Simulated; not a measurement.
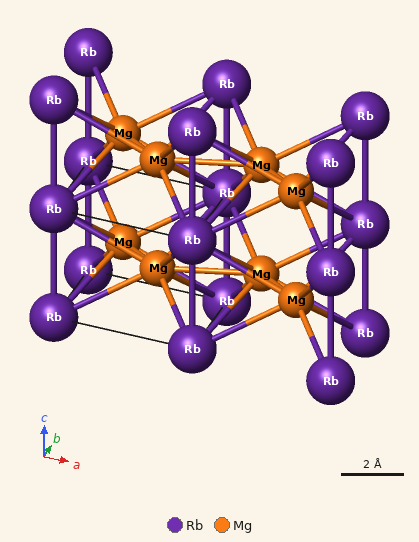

*The structure as given in the input (ball-and-stick view of the cell of the calculation, repeated 2 × 1 × 2, seen slightly off an axis).*

RbMg₂: single-point calculation

RbMg₂ (P6/mmm, 3 atoms in the cell), computed with DFT, PBEsol, plane waves, PAW, no spin polarisation.

The structure was made by swapping elements on the sites of another compound; it need not be a known phase.

**The program's output**
```
Engine: dft, aarch64-unknown-linux-gnu
Pseudopotentials: kind: paw
Pseudopotential: Rb, paw, valence charge 9, recommended cutoff 420 eV (normal), Rb.paw
Pseudopotential: Mg, paw, valence charge 10, recommended cutoff 420 eV (normal), Mg.paw
Functional definition: PBEsol
  exchange = pbesol_x
  correlation = pbesol_c
Crystal: 3 atoms, lattice volume = 110.795 Å³
Basis set: ecut = 420 eV, 2137 PW (Γ), exchange–correlation on 80×80×50 points (8 copies of the dense FFT grid, shifted against one another)
Bands: 19, of which v1, the nominal top of the filled ones, is band 15 counted from 1 (14 counted from 0)
Symmetry: 24 space group operations
Space group: P6/mmm (ITA 191), of the structure as read, at distance tolerance 4.8e-5 Å
k-points: 133 of 1728
Non-local potential: Rb, projectors of the file, l = 0: 3, l = 1: 2, l = 2: 2
Non-local potential: Mg, projectors of the file, l = 0: 3, l = 1: 2, l = 2: 1
PAW form: soft (Blöchl's): semilocal exchange-correlation on the pseudo side does not see the compensation charge
PAW frozen core: Rb, regenerated for the run's functional, and the local potential with it (the file was generated under x = pbe(κ = 0.804, μ = 0.2195149727645171), c = pbe(β = 0.06672455060314922))
PAW frozen core: Mg, regenerated for the run's functional, and the local potential with it (the file was generated under x = pbe(κ = 0.804, μ = 0.2195149727645171), c = pbe(β = 0.06672455060314922))
PAW one-centre angular grid: Rb, 110 points (default); XC on 64 Gauss nodes
PAW one-centre angular grid: Mg, 110 points (default); XC on 64 Gauss nodes
Initial density: superposition of atomic densities (neutral atoms: chi_scale 0, normalization atom), corrected by the library's trained network
Initial wavefunctions: pseudopotential atomic-orbital guess
Functional: x = pbesol(κ = 0.804, μ = 0.12345679012345678), c = pbesol(β = 0.046)
SCF iter   1: F=—  HF=-7040.267630 eV  |F-HF|=—  |Δ(HF+E_count)|=         —  Δρ=1.62e-3  dr2=4.08e-3  ethr=1.77e-3  ⟨swp⟩=6.3  Hψ=12919  notcnv=0
preconditioner: auto → Kerker (q_TF=auto, 2.182 Å⁻¹)  [metal: Δε(μ)=0.023 eV  Ē_g=4.081 eV  σ=0.100 eV  W_gap=0.13  n_scr=26 (ndim 8)  ℏωp=7.9 eV  f_vac=0.000  D(μ)=2.31/eV (n_scr^D=8)]
SCF iter   2: F=—  HF=-7040.265733 eV  |F-HF|=—  |Δ(HF+E_count)|=   1.90e-3  Δρ=9.01e-4  dr2=2.03e-3  ethr=1.41e-5  ⟨swp⟩=2.6  Hψ=5488  notcnv=0  defer=1
SCF iter   3: F=—  HF=-7040.265285 eV  |F-HF|=—  |Δ(HF+E_count)|=   4.48e-4  Δρ=3.07e-4  dr2=3.13e-4  ethr=7.02e-6  ⟨swp⟩=2.2  Hψ=3714  notcnv=0  defer=1
SCF iter   4: F=—  HF=-7040.265204 eV  |F-HF|=—  |Δ(HF+E_count)|=   8.03e-5  Δρ=7.36e-5  dr2=1.10e-5  ethr=1.08e-6  ⟨swp⟩=2.0  Hψ=2831  notcnv=0  defer=1
SCF iter   5: F=—  HF=-7040.265193 eV  |F-HF|=—  |Δ(HF+E_count)|=   1.17e-5  Δρ=2.79e-5  dr2=1.77e-6  ethr=3.78e-8  ⟨swp⟩=2.9  Hψ=4364  notcnv=0  defer=1
SCF iter   6: F=—  HF=-7040.265193 eV  |F-HF|=—  |Δ(HF+E_count)|=   1.54e-7  Δρ=7.41e-6  dr2=2.20e-7  ethr=6.09e-9  ⟨swp⟩=2.1  Hψ=3084  notcnv=0  defer=1
SCF iter   7: F=-7040.265193 eV  HF=-7040.265193 eV  |F-HF|=1.26e-8  |Δ(HF+E_count)|=   5.78e-8  Δρ=2.84e-6  dr2=2.06e-8  ethr=3.45e-10  ⟨swp⟩=6.6  Hψ=10797  notcnv=0
SCF 1 converged in 7 iterations: F = -7040.265193 eV  dr2 = 2.06e-8
  greatest PAW one-centre occupation: 1.000 electrons in one spin orbital (limit 2), on the Mg atom at site 2 (counted from 0), in its partial waves of l = 0
```

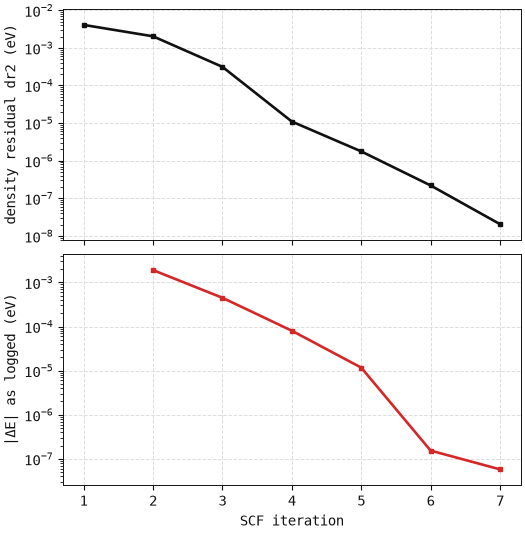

*Convergence of the self-consistent field: density residual dr2 and size of the energy change against the SCF iteration.*

The residual falls at every step.

```
SCF converged after 7 iterations
Free energy (F): -7040.265193 eV
Harris-Foulkes:  -7040.265193 eV  (|F-HF|=1.26e-8)
Internal energy: -7040.253495 eV  (E = F + TS)
E sigma→0 (E₀):  -7040.259344 eV
Entropy (-TS):   -0.011698 eV (-3.899 meV/atom)
Fermi energy:    4.033166 eV
--- Per-component energies (eV) ---
  E_band       = -841.935195
  E_kinetic    = 339.717741
  E_local      = -4118.934393  (includes V_loc(G=0)·N_el)
  E_nonlocal   = 368.912487
  E_hartree    = 1434.486692
  E_xc         = -182.957595
  E_vxc        = -205.890256  (∫ρ·V_xc dr)
  E_paw        = -3133.162181  (= ΣΔE_a)
  E_vpaw       = -94.710379  (= ΣTr[D̂ρ^β])
  E_aug_tail   = -0.000006  (compensation charges beyond the density's cutoff)
  E_ewald      = -1748.557635
  E_core_change = 0.241395  (= ΣΔE_core)
  E_smearing   = -0.011698  (= −TS)
  E_closure    = 0.000000  (closes the sum)
  Σ components = -7040.265193   (vs F -7040.265193, Δ=0.00e0)
--- Forces (eV/Å), atoms counted from 1 ---
  atom   1  Rb     0.00000000    -0.00000000     0.00000000
  atom   2  Mg     0.00000000    -0.00000000     0.00000000
  atom   3  Mg     0.00000000     0.00000000     0.00000000
  max |Σ_I F_I| component: 1.39e-17 eV/Å
--- Stress (GPa, compression-positive) ---
       -0.641028      -0.000000       0.000000
       -0.000000      -0.641028       0.000000
        0.000000       0.000000      -0.662605
  P = ⅓ Tr σ = -0.6482 GPa (-6.482 kbar)
--- Band table (eV; the first three rows and the last of 133) ---
  k-point 0: bands = ["-72.0628", "-72.0623", "-39.0122", "-39.0114", "-39.0045", "-39.0045", "-38.9995", "-38.9995", "-23.9274", "-8.0642", "-8.0642", "-7.7231", "-0.6728", "3.9245", "3.9245", "4.1318", "6.2840", "6.4308", "6.4308"]
  k-point 1: bands = ["-72.0628", "-72.0623", "-39.0124", "-39.0116", "-39.0044", "-39.0044", "-38.9995", "-38.9995", "-23.9223", "-8.0553", "-8.0553", "-7.7898", "-0.5842", "3.9973", "3.9973", "4.2103", "6.3961", "6.3961", "6.3983"]
  k-point 2: bands = ["-72.0628", "-72.0623", "-39.0130", "-39.0121", "-39.0044", "-39.0044", "-38.9995", "-38.9995", "-23.9081", "-8.0310", "-8.0310", "-7.9661", "-0.3247", "4.2151", "4.2151", "4.4449", "6.2907", "6.2907", "6.3683"]
  k-point 132: bands = ["-72.0624", "-72.0624", "-39.0149", "-39.0149", "-39.0046", "-39.0018", "-39.0018", "-38.9989", "-23.8488", "-8.6074", "-7.9425", "-7.9425", "2.7056", "2.7056", "4.1843", "4.1843", "5.0174", "6.2775", "7.9665"]
```

This output came from the following input.

**The input**
```yaml
crystal:
  lattice:
    - [5.9232974137, 1.0e-10, 0.0]
    - [-2.9616487069, 5.1297260344, 0.0]
    - [0.0, 0.0, 3.6463964982]
  atoms:
    - { symbol: Rb, position: [0.0, 0.0, 0.0] }
    - { symbol: Mg, position: [0.3333333333, 0.6666666667, 0.5] }
    - { symbol: Mg, position: [0.6666666667, 0.3333333333, 0.5] }
kpoints:
  mp_grid: { grid: [12, 12, 12] }
hamiltonian:
  xc: pbesol
scf:
  occupations: { method: gaussian, width: 0.1 }
output:
  forces: true
  eigenvalues: true
  stress: true
accuracy: medium
```

Run as:
```bash
dft run input.yaml --threads 1 --pin off --max-ram 2560MiB --backend cpu --events-out ev --progress --plain --runs-dir out
```

**Summary**

- outcome: converged
- space group (tolerance 0.01 Å): P6/mmm (191)
- electrons treated: 29
- free energy: −7040.2652 eV
- Fermi energy: 4.033 eV
- gap on the k-point mesh: none (metallic)
- pressure: −0.65 GPa
- largest force (length of the vector): under 0.001 eV/Å
- hardware: 1 thread of Arm Neoverse V1, 24 GiB of memory available, shared host
- wall time: 15 s
- peak memory: 0.47 GiB

**Remarks**

Settings chosen away from the usual ones: hamiltonian.xc set to pbesol (from pbe); accuracy set to medium; basis.ecutwfc removed.
